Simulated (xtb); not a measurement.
CH$_{7}$BSSi: single-point calculation

System: CH$_{7}$BSSi.
Method: GFN2-xTB (xtb 6.7.1).

The geometry comes from this level: GFN2-xTB.

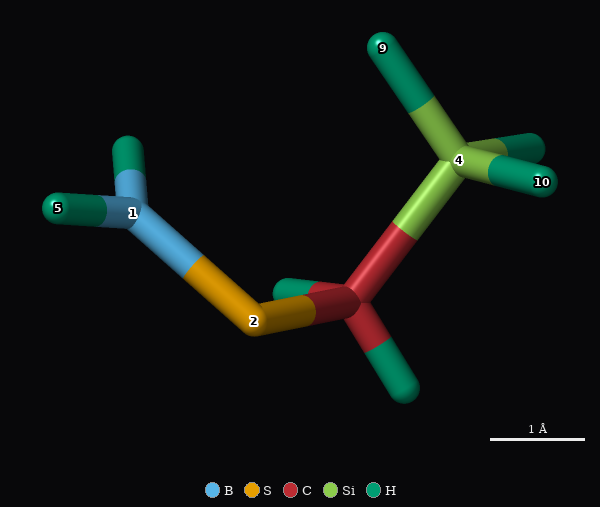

The structure (stick view, seen at a tilt; atoms are numbered from 1 in the order of the input).

**The input (coord)**
```
$coord
     -1.145230723307      3.725595054700      1.273316360034  b
      1.831144614762      2.373269245395      0.905159916434  s
      1.244743701030     -1.041900498812      1.107133844635  c
      0.035791412800     -2.314309790307     -2.035178344438  si
     -1.255855290643      5.926861428231      1.211711288371  h
     -2.916225355522      2.450540146631      1.607552219697  h
      3.050925033686     -1.880787720056      1.616131576302  h
     -0.068294702144     -1.361906720757      2.653232170758  h
     -2.296036138682     -0.987627564513     -2.704084700772  h
      1.975670868774     -1.875572075952     -3.950037826522  h
     -0.456595626232     -5.014161504560     -1.684936504500  h
$end
```

**File .CHRG**
```
0
```

**File .UHF**
```
0
```

Launched with:
```bash
xtb coord --scc --gfn2 --pop --wbo --parallel 1 > out.txt 2> xtb.err
```

**What the program printed**
```
* xtb version 6.7.1
   ID    Z sym.   atoms
    1    5 b      1
    2   16 s      2
    3    6 c      3
    4   14 si     4
    5    1 h      5-11

           -------------------------------------------------
          |                Calculation Setup                |
           -------------------------------------------------

          program call               : xtb coord --scc --gfn2 --pop --wbo --parallel 1
          coordinate file            : coord
          omp threads                :                     1

           -------------------------------------------------
          |                 G F N 2 - x T B                 |
           -------------------------------------------------

      * Hamiltonian:
        H0-scaling (s, p, d)           1.850000    2.230000    2.230000
        zeta-weighting                 0.500000
      * Dispersion:
        s8                             2.700000
        a1                             0.520000
        a2                             5.000000
        s9                             5.000000
      * Repulsion:
        kExp                           1.500000    1.000000
        rExp                           1.000000
      * Coulomb:
        alpha                          2.000000
        third order                    shell-resolved
        anisotropic                    true
        a3                             3.000000
        a5                             4.000000
        cn-shift                       1.200000
        cn-exp                         4.000000
        max-rad                        5.000000

          ...................................................
          :                      SETUP                      :
          :.................................................:
          :  # basis functions                  35          :
          :  # atomic orbitals                  33          :
          :  # shells                           17          :
          :  # electrons                        24          :
          :  max. iterations                   250          :
          :  Hamiltonian                  GFN2-xTB          :
          :  restarted?                      false          :
          :  GBSA solvation                  false          :
          :  PC potential                    false          :
          :  electronic temp.          300.0000000     K    :
          :  accuracy                    1.0000000          :
          :  -> integral cutoff          0.2500000E+02      :
          :  -> integral neglect         0.1000000E-07      :
          :  -> SCF convergence          0.1000000E-05 Eh   :
          :  -> wf. convergence          0.1000000E-03 e    :
          :  Broyden damping             0.4000000          :
          :  net charge                          0          :
          :  unpaired electrons                  0          :
          ...................................................

 iter      E             dE          RMSdq      gap      omega  full diag
   1    -11.7992116 -0.117992E+02  0.935E+00    5.19       0.0  T
   2    -11.9576115 -0.158400E+00  0.587E+00    2.94       1.0  T
   3    -11.9864686 -0.288571E-01  0.464E+00    4.68       1.0  T
   4    -12.0465296 -0.600610E-01  0.193E+00    3.92       1.0  T
   5    -12.0438114  0.271823E-02  0.121E+00    4.16       1.0  T
   6    -12.0479082 -0.409682E-02  0.303E-01    3.89       1.0  T
   7    -12.0478420  0.661393E-04  0.188E-01    3.78       1.0  T
   8    -12.0479671 -0.125005E-03  0.104E-01    3.80       1.0  T
   9    -12.0480325 -0.654401E-04  0.252E-02    3.84       1.2  T
  10    -12.0480328 -0.329554E-06  0.848E-03    3.84       3.6  T
  11    -12.0480332 -0.391097E-06  0.373E-03    3.84       8.1  T
  12    -12.0480332 -0.264068E-07  0.166E-03    3.84      18.2  T
  13    -12.0480333 -0.984955E-08  0.590E-04    3.84      51.1  T
  14    -12.0480333 -0.270018E-08  0.137E-04    3.84     220.3  T

   *** convergence criteria satisfied after 14 iterations ***

         #    Occupation            Energy/Eh            Energy/eV
      -------------------------------------------------------------
         1        2.0000           -0.7384330             -20.0938
       ...           ...                  ...                  ...
         6        2.0000           -0.4774746             -12.9927
         7        2.0000           -0.4432554             -12.0616
         8        2.0000           -0.4404582             -11.9855
         9        2.0000           -0.4398485             -11.9689
        10        2.0000           -0.4294433             -11.6857
        11        2.0000           -0.4127212             -11.2307
        12        2.0000           -0.3810355             -10.3685 (HOMO)
        13                         -0.2399985              -6.5307 (LUMO)
        14                         -0.2020123              -5.4970
        15                         -0.1899797              -5.1696
        16                         -0.1860541              -5.0628
        17                         -0.1697537              -4.6192
       ...                                ...                  ...
        33                          0.6922908              18.8382
      -------------------------------------------------------------
                  HL-Gap            0.1410370 Eh            3.8378 eV
             Fermi-level           -0.3105170 Eh           -8.4496 eV

 SCC (total)                   0 d,  0 h,  0 min,  0.005 sec
 SCC setup                      ...        0 min,  0.000 sec (  1.191%)
 Dispersion                     ...        0 min,  0.000 sec (  0.606%)
 classical contributions        ...        0 min,  0.000 sec (  0.244%)
 integral evaluation            ...        0 min,  0.001 sec ( 15.612%)
 iterations                     ...        0 min,  0.003 sec ( 47.071%)
 molecular gradient             ...        0 min,  0.002 sec ( 33.962%)
 printout                       ...        0 min,  0.000 sec (  1.176%)

         :::::::::::::::::::::::::::::::::::::::::::::::::::::
         ::                     SUMMARY                     ::
         :::::::::::::::::::::::::::::::::::::::::::::::::::::
         :: total energy             -11.929273594840 Eh    ::
         :: gradient norm              0.000416203100 Eh/a0 ::
         :: HOMO-LUMO gap              3.837811737597 eV    ::
         ::.................................................::
         :: SCC energy               -12.048026731240 Eh    ::
         :: -> isotropic ES            0.036805425715 Eh    ::
         :: -> anisotropic ES          0.002495453201 Eh    ::
         :: -> anisotropic XC          0.004104521513 Eh    ::
         :: -> dispersion             -0.007255096180 Eh    ::
         :: repulsion energy           0.118753136400 Eh    ::
         :: add. restraining           0.000000000000 Eh    ::
         :: total charge               0.000000000000 e     ::
         :::::::::::::::::::::::::::::::::::::::::::::::::::::

           -------------------------------------------------
          |                Property Printout                |
           -------------------------------------------------

    * Orbital Energies and Occupations

         #    Occupation            Energy/Eh            Energy/eV
      -------------------------------------------------------------
         1        2.0000           -0.7384330             -20.0938
         2        2.0000           -0.7052338             -19.1904
         3        2.0000           -0.5790403             -15.7565
         4        2.0000           -0.5147201             -14.0062
         5        2.0000           -0.4899452             -13.3321
         6        2.0000           -0.4774746             -12.9927
         7        2.0000           -0.4432554             -12.0616
         8        2.0000           -0.4404582             -11.9855
         9        2.0000           -0.4398485             -11.9689
        10        2.0000           -0.4294433             -11.6857
        11        2.0000           -0.4127212             -11.2307
        12        2.0000           -0.3810355             -10.3685 (HOMO)
        13                         -0.2399985              -6.5307 (LUMO)
        14                         -0.2020123              -5.4970
        15                         -0.1899797              -5.1696
        16                         -0.1860541              -5.0628
        17                         -0.1697537              -4.6192
        18                         -0.0902159              -2.4549
        19                         -0.0852935              -2.3210
        20                         -0.0564741              -1.5367
        21                          0.0122385               0.3330
        22                          0.0157333               0.4281
        23                          0.0502327               1.3669
       ...                                ...                  ...
        33                          0.6922908              18.8382
      -------------------------------------------------------------
                  HL-Gap            0.1410370 Eh            3.8378 eV
             Fermi-level           -0.3105170 Eh           -8.4496 eV

     #   Z          covCN         q      C6AA      α(0)
     1   5 b        2.781     0.264    17.410     6.976
     2  16 s        1.958    -0.210   149.995    20.613
     3   6 c        3.691    -0.117    22.936     6.853
     4  14 si       3.718     0.456    98.182    18.972
     5   1 h        0.940    -0.099     5.511     3.670
     6   1 h        0.940    -0.112     6.007     3.832
     7   1 h        0.925     0.039     2.459     2.452
     8   1 h        0.925     0.030     2.581     2.513
     9   1 h        0.918    -0.084     5.038     3.510
    10   1 h        0.919    -0.076     4.799     3.426
    11   1 h        0.918    -0.091     5.254     3.585

 Mol. C6AA /au·bohr⁶  :       2081.998866
 Mol. C8AA /au·bohr⁸  :      73704.752504
 Mol. α(0) /au        :         76.402728

Wiberg/Mayer (AO) data.
largest (>0.10) Wiberg bond orders for each atom

 ---------------------------------------------------------------------------
     #   Z sym  total        # sym  WBO       # sym  WBO       # sym  WBO
 ---------------------------------------------------------------------------
     1   5 b    3.366 --     2 s    1.380     6 h    0.978     5 h    0.976
     2  16 s    2.400 --     1 b    1.380     3 c    0.996
     3   6 c    3.942 --     2 s    0.996     8 h    0.986     7 h    0.984
                             4 si   0.866
     4  14 si   3.586 --    10 h    0.903     9 h    0.901    11 h    0.896
                             3 c    0.866
     5   1 h    0.990 --     1 b    0.976
     6   1 h    0.987 --     1 b    0.978
     7   1 h    0.998 --     3 c    0.984
     8   1 h    0.999 --     3 c    0.986
     9   1 h    0.993 --     4 si   0.901
    10   1 h    0.994 --     4 si   0.903
    11   1 h    0.992 --     4 si   0.896
 ---------------------------------------------------------------------------

Topologies differ in total number of bonds
Writing topology from bond orders to xtbtopo.mol

molecular dipole:
                 x           y           z       tot (Debye)
 q only:       -0.162      -0.742      -0.386
   full:       -0.348      -0.666      -0.035       1.912
molecular quadrupole (traceless):
                xx          xy          yy          xz          yz          zz
 q only:       -1.058      -1.086      -0.677      -0.088       0.216       1.735
  q+dip:       -0.982      -2.153      -1.100      -0.789      -1.777       2.082
   full:       -2.049      -2.300      -1.340      -0.050      -0.861       3.390

           -------------------------------------------------
          | TOTAL ENERGY              -11.929273594840 Eh   |
          | GRADIENT NORM               0.000416203100 Eh/α |
          | HOMO-LUMO GAP               3.837811737597 eV   |
           -------------------------------------------------

------------------------------------------------------------------------
------------------------------------------------------------------------
 total:
 *  cpu-time:     0 d,  0 h,  0 min,  0.012 sec
 * ratio c/w:     1.000 speedup
 SCF:
 *  cpu-time:     0 d,  0 h,  0 min,  0.005 sec
 * ratio c/w:     1.000 speedup
```

**Standard error**
```
normal termination of xtb
```

**Results in brief**

| quantity | value |
| --- | --- |
| outcome | converged |
| electrons treated | 24 |
| total energy | −11.929274 hartree |
| dispersion energy | −0.007255 hartree |
| basis functions | 35 |
| HOMO | −10.37 eV |
| LUMO | −6.53 eV |
| dipole moment | 1.91 D |
| hardware | 1 thread of Intel Xeon (Granite Rapids), 128 GiB of memory available, shared host |
| peak memory | 0.07 GiB |
